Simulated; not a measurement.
```xyz
9
charge 0, multiplicity 1
C    -0.9312    1.3018   -1.0899
Zn   -0.0148   -0.0073    0.0122
C     0.9213   -1.3096    1.0972
H    -1.8025    0.8613   -1.5819
H    -0.2710    1.6938   -1.8682
H    -1.2789    2.1471   -0.4901
H     0.5017   -2.3161    1.0427
H     2.1091   -1.4139    0.6599
H     1.0214   -1.0234    2.1461
```

Geometry: relaxed with PBE0-D4/def2-TZVP with one coordinate held away from its value at the minimum.

What structure does this define?

It has 9 atoms: 2 carbon, 6 hydrogen and 1 zinc (C2H6Zn). Its SMILES string is `[CH3][Zn][CH3]`. Coordination: 2 C tetrahedral; 1 Zn linear.

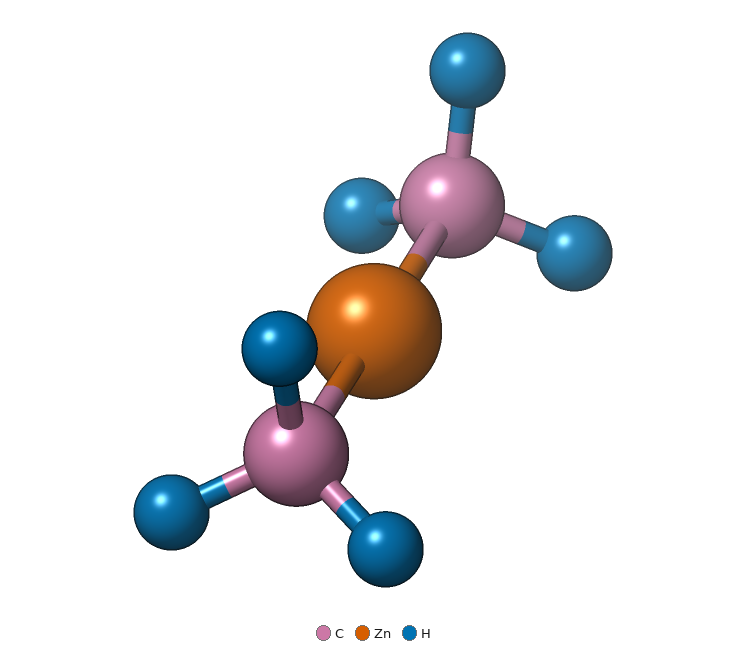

Simulated data, not a measurement (program: the program).

The run behind this (9 atoms in its input) took 0.85 s of wall time on 8 threads (processor not recorded). The program was a development build.
